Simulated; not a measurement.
# Calculations on SiH₄O and related structures

### Relaxation

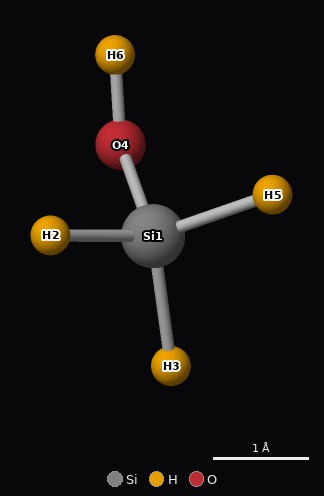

Starting structure of SiH4O. The picture is a ball-and-stick view, seen from a free direction.

It is one of the separated products of a reaction.

Method: RKS PBE0-D4/def2-TZVP.

Input file:
```yaml
crystal:
  periodic: [false, false, false]
  atoms:
    - {symbol: Si, position_ang: [-1.088472, -0.027509, -0.010142]}
    - {symbol: H, position_ang: [-1.234756, -1.342566, -0.689967]}
    - {symbol: H, position_ang: [-2.419632, 0.516535, 0.339840]}
    - {symbol: O, position_ang: [-0.242338, -0.135489, 1.393382]}
    - {symbol: H, position_ang: [-0.419329, 0.896863, -0.976990]}
    - {symbol: H, position_ang: [0.682900, -0.385544, 1.324557]}
basis:
  gaussian: {orbitals: def2-TZVP}
hamiltonian: {xc: pbe0, dispersion: d4}
relax: {f_tol: 0.005, max_steps: 200}
```

Command:
```bash
dft run in.yaml --threads 4 --pin off --events-out ev --progress --plain --max-ram 9574MiB
```

Q: Where does the relaxation end?

A: Over 4 geometry steps the energy falls by 0.003 eV. The largest force component goes from 0.3 to 0.0045 eV/Å. H6 moves most after the best rigid fit: 0.046 Å. By element the largest moves are H 0.046 Å, O 0.027 Å, Si 0.020 Å. Near-neighbour distances that change, for instance: Si1–H5 1.496 → 1.489 Å, Si1–O4 1.642 → 1.648 Å. The run took 3.1 s on 4 threads of Arm Neoverse V2, with other jobs on the host.

Final geometry:

```xyz
6

Si   -1.0841   -0.0126   -0.0222
H    -1.2206   -1.3433   -0.6760
H    -2.4208    0.5061    0.3464
O    -0.2328   -0.1112    1.3852
H    -0.4337    0.9094   -0.9938
H     0.6703   -0.4262    1.3411
```

### Relaxation

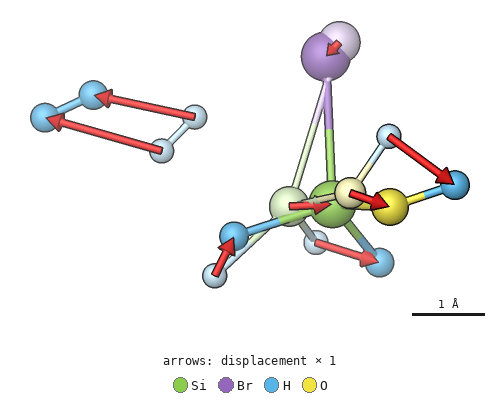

A relaxation of SiH5OBr (started from a transition state, displaced along its imaginary mode). The starting structure is drawn faded, the final one solid; red arrows show the displacements, at their true length. The two geometries are superimposed by the best rigid fit.

Style: ball-and-stick. Shown at a tilt.

Method: RKS PBE0-D4/def2-TZVP.

The input:
```yaml
crystal:
  periodic: [false, false, false]
  atoms:
    - {symbol: Si, position_ang: [-0.444785, -0.258356, 0.033417]}
    - {symbol: Br, position_ang: [2.023362, -0.533729, -0.325483]}
    - {symbol: H, position_ang: [-0.668636, -1.399534, -0.876731]}
    - {symbol: H, position_ang: [-1.712205, 0.553656, -0.057623]}
    - {symbol: O, position_ang: [-0.198133, -0.166158, 1.650791]}
    - {symbol: H, position_ang: [0.439010, 0.957640, -1.071920]}
    - {symbol: H, position_ang: [-0.155996, 1.263490, -1.175771]}
    - {symbol: H, position_ang: [0.717384, -0.417108, 1.823320]}
basis:
  gaussian: {orbitals: def2-TZVP}
hamiltonian: {xc: pbe0, dispersion: d4}
relax: {f_tol: 0.005, max_steps: 200}
```

Launched with:
```bash
dft run in.yaml --threads 4 --pin off --events-out ev --progress --plain --max-ram 9574MiB
```

Which element moves most?

Hydrogen: up to 1.76 Å, against 0.61 Å for silicon.

Describe the change and its energy.

The energy falls by 178.3 kJ/mol in 22 accepted moves (27 points after the start). Largest force component: 3.6 eV/Å at the start, 0.0033 eV/Å at the end. The line search rejected the trial steps at points 13, 15, 18, 22, 24 of the run, counted from 0. The forces were under the threshold at step 21 (counted from 0), but the run went on from there. H7 moves most after the best rigid fit: 1.76 Å. Largest moves by element: H 1.76 Å, Si 0.61 Å, O 0.61 Å, Br 0.28 Å. Among the contacts that change: Si1–H7 1.965 → 4.282 Å, Si1–H6 1.866 → 3.780 Å, Br2–H6 2.300 → 3.297 Å, Si1–Br2 2.509 → 2.225 Å. Bond angles that change, for instance: Br2–Si1–H4 151.3° → 108.5°, Br2–Si1–O5 90.0° → 111.3°, H3–Si1–O5 132.4° → 112.3°. Cost: 54 s on 4 threads of Arm Neoverse V2, on a shared host.

### Reaction

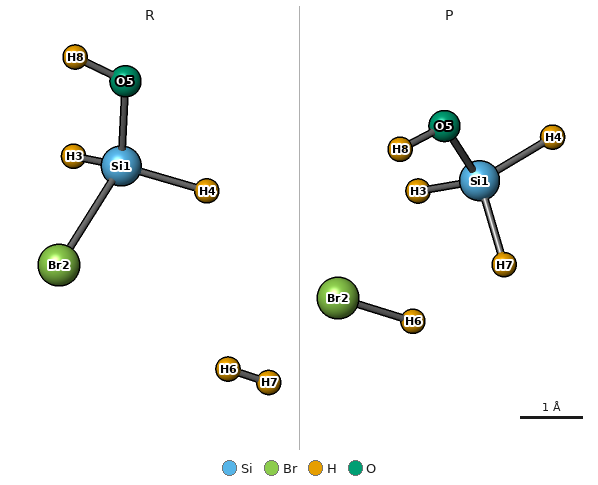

Reactant (R) and product (P) of one elementary step of SiH5OBr. Style: ball-and-stick. Shown from a free direction.

Stationary points at PBE0-D4/def2-TZVP, single-point energies with CCSD(T)/CBS, CAM-B3LYP-D4, RPA@PBE, BLYP-D4 (def2-TZVPP where no basis is named). The energies are electronic, without zero-point or thermal terms, and both ends are the minima reached downhill from the saddle, with any fragments still in contact. CCSD(T)/CBS stands for a frozen-core estimate: MP2 correlation extrapolated from def2-TZVPP and def2-QZVPP, CCSD(T) minus MP2 from the smaller set.

R:
```xyz
8

Si   -0.2836   -0.6665    0.4448
Br    1.7786   -0.4587   -0.3639
H    -0.7764   -1.9728   -0.0488
H    -1.0920    0.4673   -0.0387
O    -0.2924   -0.5763    2.0752
H     0.4583    1.9725   -2.1572
H    -0.0177    2.4468   -2.4834
H     0.2251   -1.2124    2.5719
```

P:
```xyz
8

Si   -1.0874   -0.0532   -0.0183
Br    2.8532   -0.0965   -0.3448
H    -1.1976   -1.3663   -0.7085
H    -2.4336    0.4567    0.3258
O    -0.2490   -0.1514    1.3906
H     1.8655    0.6957   -0.9979
H    -0.4335    0.8938   -0.9736
H     0.6824   -0.3790    1.3267
```

What is the transition state like, and how high is the barrier?

Answer. Counted by bonded pieces, R holds H₂ + SiH₃BrO and P holds HBr + SiH₄O. From R over the saddle to P, bonds form: Si1–H7 (4.28 → 1.74 → 1.50 Å), Br2–H6 (3.30 → 1.96 → 1.42 Å). Bonds break: Si1–Br2 (2.22 → 2.75 → 3.95 Å), H6–H7 (0.75 → 0.87 → 2.31 Å). The saddle has one imaginary mode, 601i cm⁻¹. With CCSD(T)/CBS the barrier is 48.4 kcal/mol from R and 29.6 kcal/mol from P, and P lies 18.9 kcal/mol above R.

```csv
level,barrier from R (kcal/mol),barrier from P (kcal/mol),P less R (kcal/mol)
CCSD(T)/CBS,48.4,29.6,18.9
CAM-B3LYP-D4,47.3,30.4,16.9
RPA@PBE,50.0,33.8,16.2
BLYP-D4,43.7,25.9,17.9
```

Against CCSD(T)/CBS, CAM-B3LYP-D4 comes closest on the barrier from R (−1.1 kcal/mol) and BLYP-D4 misses most (−4.7 kcal/mol).

Saddle geometry:

```xyz
8

Si   -0.5842   -0.1579    0.0020
Br    2.1168   -0.4086   -0.4229
H    -0.6587   -1.3446   -0.8603
H    -1.8851    0.5558    0.0004
O    -0.2012   -0.1308    1.5718
H     0.6453    0.7660   -0.9684
H    -0.1384    1.1313   -1.0715
H     0.7057   -0.4112    1.7490
```

The saddle point in the same view, with dashed sticks for the bonds that form or break:

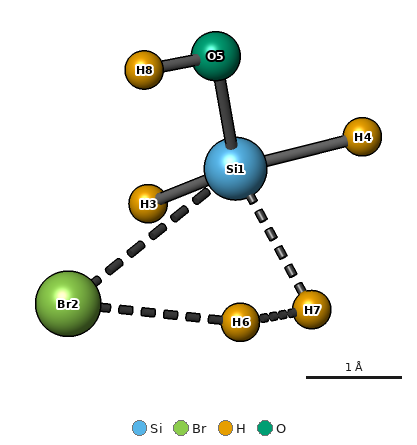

Limits of the set-up: the start holds two separate molecules, 3.0 Å apart at their closest, whose relative position is a soft coordinate.

### Reaction

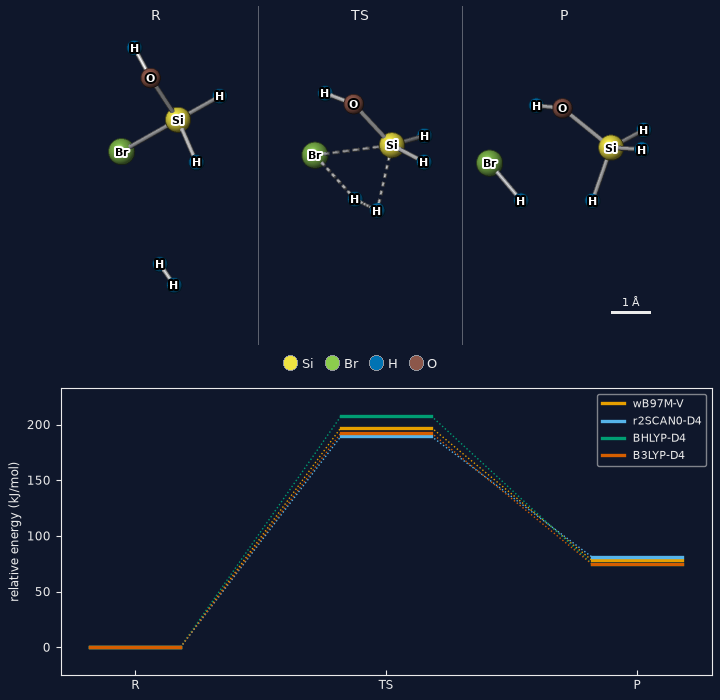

A reaction step of SiH₅OBr, with its energy diagram. A ball-and-stick model, seen at a tilt. Dashed sticks mark bonds that form or break.

Stationary points at PBE0-D4/def2-TZVP, single-point energies with wB97M-V, r2SCAN0-D4, BHLYP-D4, B3LYP-D4 (def2-TZVPP where no basis is named). The energies are electronic, without zero-point or thermal terms, and both ends are the minima reached downhill from the saddle, with any fragments still in contact.

**Describe the step and its energetics.**

Counted by bonded pieces, R holds H₂ + SiH₃BrO and P holds HBr + SiH₄O. From R over the saddle to P, bonds form: H–Si (4.28 → 1.74 → 1.50 Å), Br–H (3.30 → 1.96 → 1.42 Å). Bonds break: Br–Si (2.22 → 2.75 → 3.95 Å), H–H (0.75 → 0.87 → 2.31 Å). The saddle has one imaginary mode, 601i cm⁻¹. With wB97M-V the barrier is 197.3 kJ/mol from R and 119.1 kJ/mol from P, and P lies 78.2 kJ/mol above R.

```tsv
level	barrier from R (kJ/mol)	barrier from P (kJ/mol)	P less R (kJ/mol)
wB97M-V	197.3	119.1	78.2
r2SCAN0-D4	189.5	108.3	81.1
BHLYP-D4	207.7	132.6	75.1
B3LYP-D4	192.5	117.8	74.7
```

Limits of the set-up: the start holds two separate molecules, 3.0 Å apart at their closest, whose relative position is a soft coordinate.
